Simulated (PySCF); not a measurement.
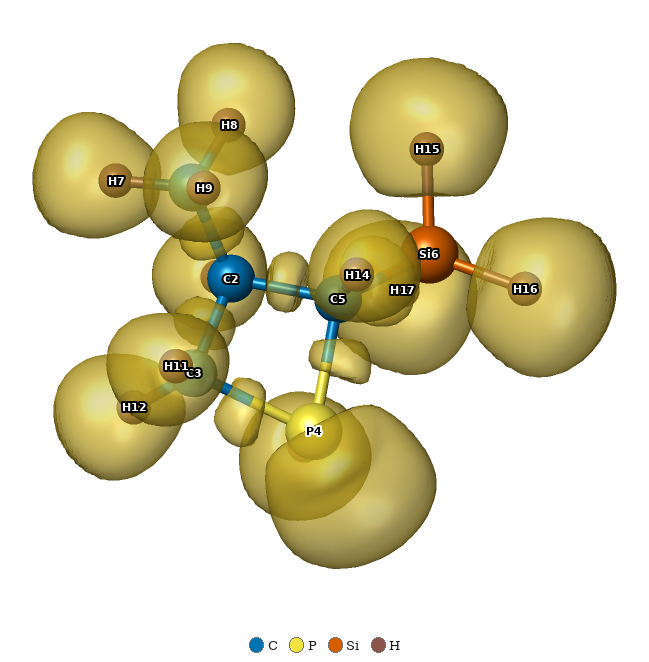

C4H11PSi. Isosurface of the electron localisation function at 0.8 (yellow), seen at a tilt. Core shells and regions of very low density are left out.

Geometry: GFN2-xTB.

These are results of PBE0/pcSseg-1, SCF density, gas phase, non-relativistic in PySCF 2.14.0, not measurements.

```json
{"atom": "C", "x (Å)": "-1.2576", "y (Å)": "1.4646", "z (Å)": "0.0134"}
{"atom": "C", "x (Å)": "-0.6281", "y (Å)": "0.1205", "z (Å)": "-0.3052"}
{"atom": "C", "x (Å)": "-1.4696", "y (Å)": "-1.1182", "z (Å)": "0.0357"}
{"atom": "P", "x (Å)": "0.0501", "y (Å)": "-2.0668", "z (Å)": "0.5841"}
{"atom": "C", "x (Å)": "0.5885", "y (Å)": "-0.2644", "z (Å)": "0.5603"}
{"atom": "Si", "x (Å)": "2.3208", "y (Å)": "0.1834", "z (Å)": "-0.0715"}
{"atom": "H", "x (Å)": "-2.1376", "y (Å)": "1.6315", "z (Å)": "-0.6052"}
{"atom": "H", "x (Å)": "-0.5453", "y (Å)": "2.2661", "z (Å)": "-0.1727"}
{"atom": "H", "x (Å)": "-1.5589", "y (Å)": "1.5073", "z (Å)": "1.0588"}
{"atom": "H", "x (Å)": "-0.3520", "y (Å)": "0.0950", "z (Å)": "-1.3646"}
{"atom": "H", "x (Å)": "-2.1190", "y (Å)": "-0.9393", "z (Å)": "0.8955"}
{"atom": "H", "x (Å)": "-2.0595", "y (Å)": "-1.5562", "z (Å)": "-0.7684"}
{"atom": "H", "x (Å)": "0.4835", "y (Å)": "-2.3299", "z (Å)": "-0.7305"}
{"atom": "H", "x (Å)": "0.4438", "y (Å)": "0.1143", "z (Å)": "1.5787"}
{"atom": "H", "x (Å)": "2.4271", "y (Å)": "1.6440", "z (Å)": "-0.1199"}
{"atom": "H", "x (Å)": "3.3302", "y (Å)": "-0.3774", "z (Å)": "0.8239"}
{"atom": "H", "x (Å)": "2.4766", "y (Å)": "-0.3623", "z (Å)": "-1.4225"}
```

Where are the electrons localised?

Answer. The surface consists of three regions between bonded C–C atoms (shared pairs), two regions between bonded C–P atoms (shared pairs), one region between bonded C–Si atoms (shared pairs), eleven regions around hydrogen nuclei and one lobe on P, pointing away from the bonds (lone pairs). Along the contacts the grid gives the following. C–C (1.52 Å): the ELF peaks at about 0.95 between the atoms (a shared electron pair). C–P (1.87 Å): the ELF peaks at about 0.95 between the atoms; a shared electron pair.

Run time: the PBE0/pcSseg-1 NMR shielding run behind this (17 atoms in its input) took 31 s (wall time) on one thread of Arm Neoverse V1, with a peak memory of 0.85 GiB. The host was shared, so the time is rough.
